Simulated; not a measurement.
# Mg interstitial in BN: how the atoms around it move

A Mg interstitial in BN, a crystal with space group F4̄3m: charge state +1, in a supercell of 129 atoms whose total spin moment was set to 1 μB. The atoms were relaxed with r²SCAN.

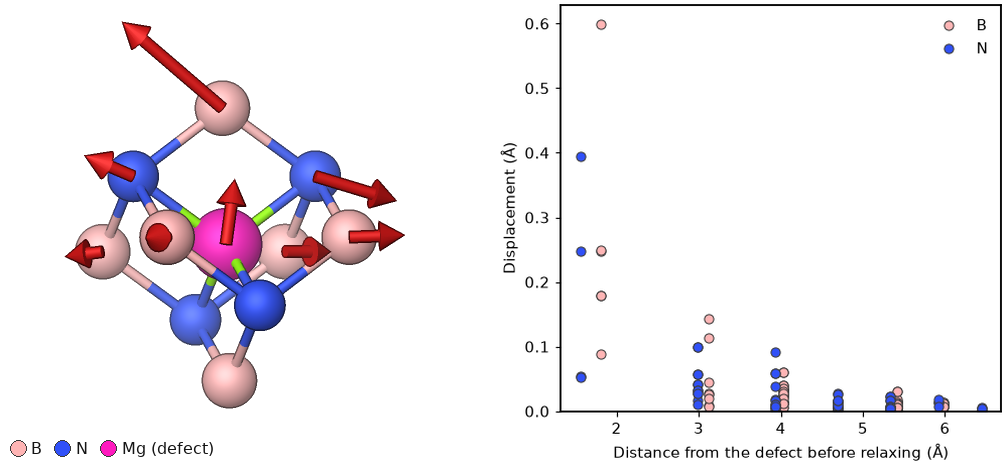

Left: the surroundings of the defect before relaxing, with arrows 3 times as long as the displacements. Right: how far each other atom moves.

The nearest neighbours of the Mg atom are four N. Their distance from it grows from 1.56 to 1.75 Å on average. They don't all do so alike: afterwards they lie between 1.68 and 1.80 Å away. Mg itself leaves the site's centre by 0.29 Å. The largest displacement of another atom is 0.60 Å; beyond 5.1 Å, half the shortest distance between a defect and its periodic image, no atom moves by more than 0.04 Å.

Cost of the run (relaxation of atoms, r2SCAN, spin-polarised, MgB64N64, 129 atoms, charge +1, k-mesh 1×1×1, cutoff 500 eV): 28 min of wall time on 4 threads of Arm Neoverse V1, shared host.
